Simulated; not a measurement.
# ZrSeS: levels at named points, part 2 of 3

Aim: the gap, band edges and levels at named points of ZrSeS.

DFT PBE+D3(BJ), scalar-relativistic, plane waves, PAW. Earlier steps stand in the parts before.

## 4. The relaxation

Contents of input.yaml:

```yaml
crystal:
  lattice:
    - [-0.0158359519, 0.0091428911, -5.9262443141]
    - [5.5278667676, -3.1915153686, 0.0194266619]
    - [-7.3693158275, -6.3809986908, -0.009713331]
  atoms:
    - { symbol: Zr, position: [-0.0018693325, 0.3975195314, 0.7956366866] }
    - { symbol: Zr, position: [-0.0034345352, 0.7974942022, 0.5975854172] }
    - { symbol: Zr, position: [-0.002938144, 0.2031481878, 0.4] }
    - { symbol: Zr, position: [-0.0034345352, 0.599908785, 0.2024145828] }
    - { symbol: Zr, position: [-0.0018693325, 0.0018828447, 0.0043633134] }
    - { symbol: S, position: [0.7560501852, 0.1291521674, 0.5973674849] }
    - { symbol: S, position: [0.752663633, 0.5324383152, 0.4] }
    - { symbol: S, position: [0.7560501852, 0.9317846825, 0.2026325151] }
    - { symbol: Se, position: [0.7260185726, 0.3326163684, -0.000362673] }
    - { symbol: Se, position: [0.7260185726, 0.7329790413, 0.800362673] }
    - { symbol: S, position: [0.241631858, 0.4688137983, 0.5990266964] }
    - { symbol: Se, position: [0.2746717387, 0.8702384936, 0.4] }
    - { symbol: S, position: [0.241631858, 0.2697871019, 0.2009733036] }
    - { symbol: Se, position: [0.269404638, 0.665877438, -0.0004816044] }
    - { symbol: Se, position: [0.269404638, 0.0663590424, 0.8004816044] }
basis:
  ecutwfc: 420
kpoints:
  mp_grid: { grid: [6, 6, 6] }
hamiltonian:
  xc: pbe
  dispersion: d3bj
scf:
  occupations: { method: gaussian, width: 0.02 }
output:
  forces: true
  stress: true
  eigenvalues: true
  write_density: true
  write_potential: true
  elf: true
  volumetric_format: npy
relax:
  adjacent_minimum: "off"
  f_tol: 0.005
  max_steps: 80
  cell: { stress_tol: 0.05 }
```

Started as:

```console
$ dft run input.yaml --threads 4 --pin off --max-ram 10240MiB --backend cpu --events-out ev --progress --plain --runs-dir out
```

The log of the run:

```text
Warning: RAYON_NUM_THREADS=4 ignored (pool sized by the plan → 4); use --threads N
Engine: dft, x86_64-unknown-linux-gnu
Pseudopotentials: kind: paw
Pseudopotential: Zr, paw, valence charge 12, recommended cutoff 420 eV (normal), Zr.paw
Pseudopotential: S, paw, valence charge 6, recommended cutoff 420 eV (normal), S.paw
Pseudopotential: Se, paw, valence charge 16, recommended cutoff 420 eV (normal), Se.paw
Functional definition: PBE
  parameter kappa = 0.804
  parameter beta = 0.06672455060314922
  exchange = pbe_x(kappa = kappa, mu = beta*pi^2/3)
  correlation = pbe_c(beta = beta)
Crystal: 15 atoms, lattice volume = 348.416 Å³
Basis set: ecut = 420 eV, 6839 PW (Γ), exchange–correlation on 80×90×144 points (8 copies of the dense FFT grid, shifted against one another)
Bands: 102, of which v1, the nominal top of the filled ones, is band 85 counted from 1 (84 counted from 0)
Symmetry: 2 space group operations
Space group: Cm (ITA 8), of the structure as read, at distance tolerance 7.0e-5 Å
k-points: 68 of 216 (time reversal used)
Non-local potential: Zr, projectors of the file, l = 0: 3, l = 1: 2, l = 2: 2, l = 3: 2
Non-local potential: S, projectors of the file, l = 0: 2, l = 1: 2, l = 2: 2
Non-local potential: Se, projectors of the file, l = 0: 2, l = 1: 2, l = 2: 3, l = 3: 1
PAW form: soft (Blöchl's): semilocal exchange-correlation on the pseudo side does not see the compensation charge
PAW one-centre angular grid: Zr, 590 points (default); XC on 64 Gauss nodes
PAW one-centre angular grid: S, 110 points (default); XC on 64 Gauss nodes
PAW one-centre angular grid: Se, 590 points (default); XC on 64 Gauss nodes
Initial density: superposition of atomic densities (neutral atoms: chi_scale 0, normalization atom), corrected by the library's trained network
Initial wavefunctions: pseudopotential atomic-orbital guess
Functional: x = pbe(κ = 0.804, μ = 0.2195149727645171), c = pbe(β = 0.06672455060314922)
SCF iter   1: F=—  HF=-52802.178735 eV  |F-HF|=—  |Δ(HF+E_count)|=         —  Δρ=1.47e-3  dr2=1.22e-2  ethr=1.77e-3  ⟨swp⟩=6.0  Hψ=24586  notcnv=0  defer=208
preconditioner: auto → Resta (q_TF=auto, 2.421 Å⁻¹)  ε∞=6.8  [insulator: Δε(μ)=0.325 eV  Ē_g=7.391 eV  σ=0.020 eV  W_gap=1.00  n_scr=92 (ndim 8)  ℏωp=17.8 eV  f_vac=0.025  D(μ)=0.00/eV (n_scr^D=0)  ε∞_Penn≈6.8]
SCF iter   2: F=—  HF=-52802.174777 eV  |F-HF|=—  |Δ(HF+E_count)|=   3.96e-3  Δρ=7.56e-4  dr2=2.24e-3  ethr=7.15e-6  ⟨swp⟩=2.0  Hψ=14027  notcnv=0  defer=454
SCF iter   3: F=—  HF=-52802.175341 eV  |F-HF|=—  |Δ(HF+E_count)|=   5.64e-4  Δρ=2.36e-4  dr2=2.79e-4  ethr=1.32e-6  ⟨swp⟩=3.0  Hψ=11542  notcnv=0  defer=454
SCF iter   4: F=—  HF=-52802.175392 eV  |F-HF|=—  |Δ(HF+E_count)|=   5.04e-5  Δρ=9.09e-5  dr2=3.13e-5  ethr=1.64e-7  ⟨swp⟩=2.0  Hψ=9062  notcnv=0  defer=454
SCF iter   5: F=—  HF=-52802.175502 eV  |F-HF|=—  |Δ(HF+E_count)|=   1.10e-4  Δρ=2.24e-5  dr2=2.57e-6  ethr=1.84e-8  ⟨swp⟩=2.0  Hψ=8935  notcnv=0  defer=454
SCF iter   6: F=—  HF=-52802.175503 eV  |F-HF|=—  |Δ(HF+E_count)|=   1.38e-6  Δρ=7.21e-6  dr2=3.24e-7  ethr=1.51e-9  ⟨swp⟩=2.0  Hψ=8916  notcnv=0  defer=454
SCF iter   7: F=-52802.175503 eV  HF=-52802.175503 eV  |F-HF|=2.99e-8  |Δ(HF+E_count)|=   2.37e-7  Δρ=3.05e-6  dr2=7.68e-8  ethr=5.88e-11  ⟨swp⟩=14.4  Hψ=48770  notcnv=0
SCF 1 converged in 7 iterations: F = -52802.175503 eV  dr2 = 7.68e-8
relax step   1: F+E_penalty+E_count = -52802.17550322 eV  Δ(F+E_penalty+E_count) = +0.000e0 eV  max|allowed force component| = 1.014e-2 eV/Å  Δτ_max = 0.0000 Å  P = -0.009 GPa  Ω = 348.416 Å³  (7 SCF iters, dr2 threshold 1.00e-7 eV, accepted)
[... 15 lines left out ...]
relax step   2: F+E_penalty+E_count = -52802.17488520 eV  Δ(F+E_penalty+E_count) = +6.180e-4 eV  max|allowed force component| = 2.960e-2 eV/Å  Δτ_max = 0.0079 Å  P = +0.001 GPa  Ω = 347.795 Å³  energy of the carried Pulay correction = +6.624e-5 eV  (8 SCF iters, dr2 threshold 6.43e-9 eV, rejected (line search))
[... 14 lines left out ...]
relax step   3: F+E_penalty+E_count = -52802.17567525 eV  Δ(F+E_penalty+E_count) = -1.720e-4 eV  max|allowed force component| = 5.415e-3 eV/Å  Δτ_max = 0.0025 Å  P = +0.002 GPa  Ω = 348.076 Å³  energy of the carried Pulay correction = +3.625e-5 eV  (9 SCF iters, accepted)
[... 10 lines left out ...]
relax step   4: F+E_penalty+E_count = -52802.17567494 eV  Δ(F+E_penalty+E_count) = +3.131e-7 eV  max|allowed force component| = 3.870e-3 eV/Å  Δτ_max = 0.0007 Å  P = +0.002 GPa  Ω = 348.170 Å³  energy of the carried Pulay correction = +2.621e-5 eV  (6 SCF iters, dr2 threshold 1.83e-9 eV, accepted)
[... 7 lines left out ...]
relax step   5: F+E_penalty+E_count = -52802.17564997 eV  Δ(F+E_penalty+E_count) = +2.496e-5 eV  max|allowed force component| = 3.872e-3 eV/Å  Δτ_max = 0.0000 Å  P = +0.001 GPa  Ω = 348.170 Å³  stress off target by 4.01e-3 GPa  SCF on the basis re-selected at this cell (its energy is not comparable with the rows above)  (4 SCF iters)
basis re-selected at this cell: Δ(F+E_penalty+E_count) = +2.496e-5 eV, ΔP = -0.000 GPa vs the last step (what re-selecting the basis moved, of the pressure what is left beyond the Pulay correction that the steps carried, after the strain that the cell walked since its last selection, with what the two solves' SCF thresholds leave and, on support functions, any second-order correction that the steps lacked; it is no measure of the basis error at this ecutwfc). This SCF's stress stands 4.01e-3 GPa from its target on what of the cell is left free (relax.cell.stress_tol is 5.00e-2 GPa) and its largest allowed force component is 3.87e-3 eV/Å (relax.f_tol is 5.00e-3 eV/Å): within both
SCF converged after 4 iterations
Free energy (F): -52802.175650 eV
Harris-Foulkes:  -52802.175650 eV  (|F-HF|=2.91e-11)
Internal energy: -52802.175650 eV  (E = F + TS)
E sigma→0 (E₀):  -52802.175650 eV
Fermi energy:    8.914776 eV
--- Per-component energies (eV) ---
  E_band       = -2575.860984
  E_kinetic    = 2797.395591
  E_local      = -18848.858285  (includes V_loc(G=0)·N_el)
  E_nonlocal   = -2448.297183
  E_hartree    = 8569.899358
  E_xc         = -1822.351569
  E_vxc        = -1892.113951  (∫ρ·V_xc dr)
  E_paw        = -27322.826913  (= ΣΔE_a)
  E_vpaw       = 676.216835  (= ΣTr[D̂ρ^β])
  E_aug_tail   = -0.002851  (compensation charges beyond the density's cutoff)
  E_ewald      = -13721.404195
  E_disp       = -5.729603  (pairwise vdW)
  E_smearing   = -0.000000  (= −TS)
  E_closure    = -0.000000  (closes the sum)
  Σ components = -52802.175650   (vs F -52802.175650, Δ=0.00e0)
--- Forces (eV/Å), atoms counted from 1 ---
  atom   1  Zr     0.00021642    -0.00156885    -0.00258323
  atom   2  Zr    -0.00149288    -0.00068491     0.00294223
  atom   3  Zr    -0.00387239     0.00223573    -0.00013806
  atom   4  Zr    -0.00015329     0.00163532     0.00294223
  atom   5  Zr     0.00146687     0.00059700    -0.00258323
  atom   6  S      0.00057190    -0.00091177    -0.00012658
  atom   7  S      0.00050767    -0.00029310    -0.00015505
  atom   8  S      0.00107556    -0.00003939    -0.00012658
  atom   9  Se    -0.00112780     0.00084915     0.00139334
  atom  10  Se    -0.00129929     0.00055213     0.00139334
  atom  11  S      0.00086024    -0.00112327     0.00035323
  atom  12  Se     0.00080373    -0.00046403    -0.00139370
  atom  13  S      0.00140290    -0.00018335     0.00035323
  atom  14  Se     0.00039628    -0.00051468    -0.00113425
  atom  15  Se     0.00064387    -0.00008585    -0.00113425
  max |Σ_I F_I| component: 2.66e-6 eV/Å
--- Stress (GPa, compression-positive) ---
        0.003055      -0.001272      -0.000833
       -0.001272       0.001587       0.000481
       -0.000833       0.000481      -0.000222
  P = ⅓ Tr σ = 0.0015 GPa (0.015 kbar)
--- Band table (eV; the first three rows and the last of 68) ---
  k-point 0: bands = ["-40.6569", "-40.5983", "-40.5931", "-40.5762", "-40.5710", "-38.1210", "-38.1208", "-38.1191", "-38.1188", "-38.1176", "-38.1173", "-38.1075", "-38.1073", "-38.1070", "-38.1068", "-38.1009", "-38.1007", "-38.0984", "-38.0976", "-38.0958", "-38.0955", "-38.0895", "-38.0891", "-38.0881", "-38.0881", "-38.0725", "-38.0701", "-38.0679", "-38.0612", "-38.0607", "-18.7903", "-18.7507", "-18.7320", "-18.7079", "-18.6999", "-18.6439", "-18.6432", "-18.6364", "-18.6283", "-18.6187", "-18.6083", "-18.5954", "-18.5889", "-18.5355", "-18.5314", "-4.5643", "-3.6698", "-3.5899", "-3.3304", "-3.2961", "-3.2189", "-3.1899", "-3.1788", "-3.1611", "-3.0642", "3.7670", "4.2638", "4.3408", "4.9730", "5.0140", "5.0503", "5.0748", "5.1798", "5.2054", "5.3505", "5.3945", "5.7327", "5.7465", "5.8781", "5.9093", "5.9142", "6.0491", "6.1459", "6.2636", "6.2667", "6.3545", "6.3742", "6.5907", "6.9118", "6.9524", "7.4311", "7.6289", "8.5617", "8.5974", "8.7639", "9.8942", "9.8984", "10.1088", "10.1499", "10.3253", "10.3835", "10.4408", "10.9501", "10.9810", "11.4801", "11.5161", "11.5708", "11.6571", "11.7683", "11.8020", "12.5398", "12.5851"]
[... 3 lines left out ...]
--- Relaxed structure (4 steps of the walk, 3 accepted, 1 SCFs on fresh bases) ---
  F+E_penalty+E_count = -52802.17564997 eV   max|allowed force component| = 3.872e-3 eV/Å   (the final SCF, on the basis selected at the relaxed cell)
  cell:  # Å, volume = 348.1704 Å³
    - [-0.017336780643425132, 0.010009394997626934, -5.923208895953793]
    - [5.525606026176954, -3.1902101289242086, 0.021291351890787596]
    - [-7.369189553108361, -6.383390456463984, -0.010645675971156135]
  atoms:
    - { symbol: Zr, position: [-0.0017163223503248518, 0.3975577983114308, 0.7954330585195044] }
    - { symbol: Zr, position: [-0.003586369783050135, 0.7973733004506629, 0.5974995204594981] }
    - { symbol: Zr, position: [-0.0029089544122548614, 0.20290220762813596, 0.39999999999999997] }
    - { symbol: Zr, position: [-0.0035863697830501337, 0.5998737799911646, 0.2025004795405016] }
    - { symbol: Zr, position: [-0.0017163223503248524, 0.0021247397919260803, 0.004566941480495314] }
    - { symbol: S, position: [0.7557152360951576, 0.12895522262735715, 0.5972846553482798] }
    - { symbol: S, position: [0.7524123608780905, 0.5323537891968081, 0.39999999999999974] }
    - { symbol: S, position: [0.7557152360951578, 0.931670567279077, 0.20271534465171998] }
    - { symbol: Se, position: [0.7260385640468549, 0.3327597795907176, -0.00048686802805150643] }
    - { symbol: Se, position: [0.7260385640468549, 0.733246647618769, 0.8004868680280511] }
    - { symbol: S, position: [0.24198991746367093, 0.4688912369483652, 0.5989481508788342] }
    - { symbol: Se, position: [0.2748644056450473, 0.8703775095582484, 0.3999999999999998] }
    - { symbol: S, position: [0.24198991746367093, 0.26994308606953077, 0.20105184912116555] }
    - { symbol: Se, position: [0.2693750684222497, 0.6657325462188278, -0.0005052426001495065] }
    - { symbol: Se, position: [0.2693750684222497, 0.06623778881897728, 0.8005052426001493] }
```

Wall time 11 min (4 threads of Intel Xeon at 2.50GHz (Skylake/Cascade Lake), shared host); peak memory 2.1 GiB.

Relaxation path:

```
step  energy from step 1 (eV/cell)  largest force component (eV/Å)  pressure (GPa)  volume (Å³)
   1                        0.0000                          0.0101           -0.01       348.42
   2                        0.0006                          0.0296            0.00       347.80
   3                       -0.0002                          0.0054            0.00       348.08
   4                       -0.0002                          0.0039            0.00       348.17
   5                       -0.0001                          0.0039            0.00       348.17
```

Step 1 is the start. Step 5 repeats the geometry before it on a plane-wave basis chosen anew for that cell, so its energy need not be comparable with the rows above. Step 2 was tried and not accepted.

Lengths and angles in the start's conventional setting:

|  | before | after | change |
| --- | --- | --- | --- |
| a (Å) | 6.383 | 6.380 | 0.0 % |
| b (Å) | 18.422 | 18.426 | 0.0 % |
| c (Å) | 5.926 | 5.923 | -0.1 % |
| β (°) | 90.35 | 90.38 | 0.0 % |
| volume (Å³/atom) | 23.23 | 23.21 | -0.1 % |
| shortest distance (Å) | 2.551 | 2.550 | 0.0 % |
| space group (0.01 Å) | Cm | Cm | same |

The run keeps the 2 symmetry operations of the start, so it could not have lowered the symmetry.

The maps below are laid out on this run's own conventional cell (a, b, c = 6.380, 18.426, 5.923 Å).

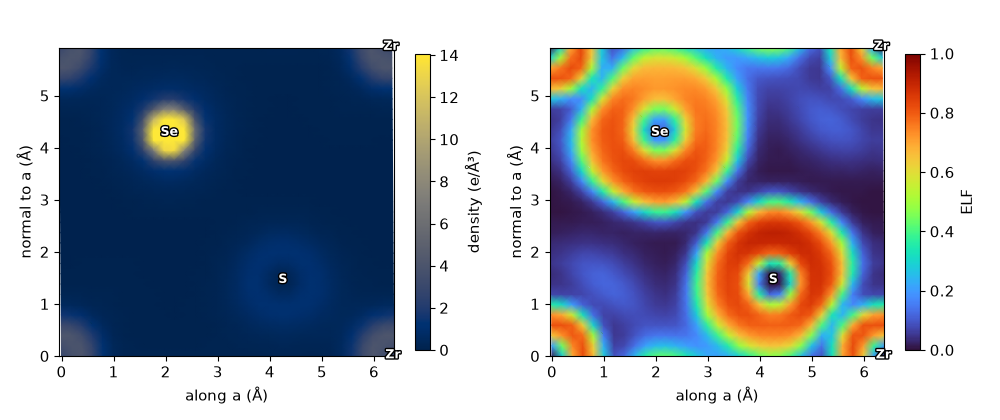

Density (left) and ELF (right) in a lattice plane of the grid's cell (edges 6.38 and 5.92 Å, at 0.200 of the third edge), which holds Zr and S and Se. Only atoms in the plane are labelled; the density scale stops at 14.07 e/Å³. Both are smooth fields of the valence electrons: close to the nuclei they are not physical.

The highest ELF values outside the cores: 0.91 beside S, off the lines to its neighbours, 0.9 Å from S; 0.85 beside Se, off the lines to its neighbours, 0.9 Å from Se.

## 5. Band edges over the whole zone

Contents of input.yaml:

```yaml
crystal:
  lattice:
    - [-0.0173367806, 0.010009395, -5.923208896]
    - [5.5256060262, -3.1902101289, 0.0212913519]
    - [-7.3691895531, -6.3833904565, -0.010645676]
  atoms:
    - { symbol: Zr, position: [-0.0017163224, 0.3975577983, 0.7954330585] }
    - { symbol: Zr, position: [-0.0035863698, 0.7973733005, 0.5974995205] }
    - { symbol: Zr, position: [-0.0029089544, 0.2029022076, 0.4] }
    - { symbol: Zr, position: [-0.0035863698, 0.59987378, 0.2025004795] }
    - { symbol: Zr, position: [-0.0017163224, 0.0021247398, 0.0045669415] }
    - { symbol: S, position: [0.7557152361, 0.1289552226, 0.5972846553] }
    - { symbol: S, position: [0.7524123609, 0.5323537892, 0.4] }
    - { symbol: S, position: [0.7557152361, 0.9316705673, 0.2027153447] }
    - { symbol: Se, position: [0.726038564, 0.3327597796, -0.000486868] }
    - { symbol: Se, position: [0.726038564, 0.7332466476, 0.800486868] }
    - { symbol: S, position: [0.2419899175, 0.4688912369, 0.5989481509] }
    - { symbol: Se, position: [0.2748644056, 0.8703775096, 0.4] }
    - { symbol: S, position: [0.2419899175, 0.2699430861, 0.2010518491] }
    - { symbol: Se, position: [0.2693750684, 0.6657325462, -0.0005052426] }
    - { symbol: Se, position: [0.2693750684, 0.0662377888, 0.8005052426] }
basis:
  ecutwfc: 420
kpoints:
  mp_grid: { grid: [6, 6, 6] }
  band_path: { path: [VBM, CBM], npoints: 2 }
hamiltonian:
  xc: pbe
  dispersion: d3bj
scf:
  occupations: { method: gaussian, width: 0.02 }
output:
  forces: true
  stress: true
  eigenvalues: true
```

Started as:

```console
$ dft run input.yaml --threads 4 --pin off --max-ram 10240MiB --backend cpu --events-out ev --progress --plain --runs-dir out
```

The log of the run, shortened:

```text
Warning: RAYON_NUM_THREADS=4 ignored (pool sized by the plan → 4); use --threads N
[...]
[... 5 set-up lines as earlier in the session ...]
[...]
Crystal: 15 atoms, lattice volume = 348.170 Å³
[...]
  atom   5  Zr     0.00145465     0.00057363    -0.00257588
  atom   6  S      0.00063365    -0.00089673    -0.00014600
  atom   7  S      0.00045142    -0.00026063    -0.00015789
  atom   8  S      0.00109342    -0.00010039    -0.00014600
[...]
--- Stress (GPa, compression-positive) ---
        0.002995      -0.001281      -0.000836
       -0.001281       0.001515       0.000483
       -0.000836       0.000483      -0.000178
  P = ⅓ Tr σ = 0.0014 GPa (0.014 kbar)
--- Band table (eV; the first three rows and the last of 68) ---
[...]
```

Run time: 7.6 min. Hardware: 4 threads of Intel Xeon at 2.50GHz (Skylake/Cascade Lake), shared host; peak memory 2 GiB.

[end of part 2 of 3]
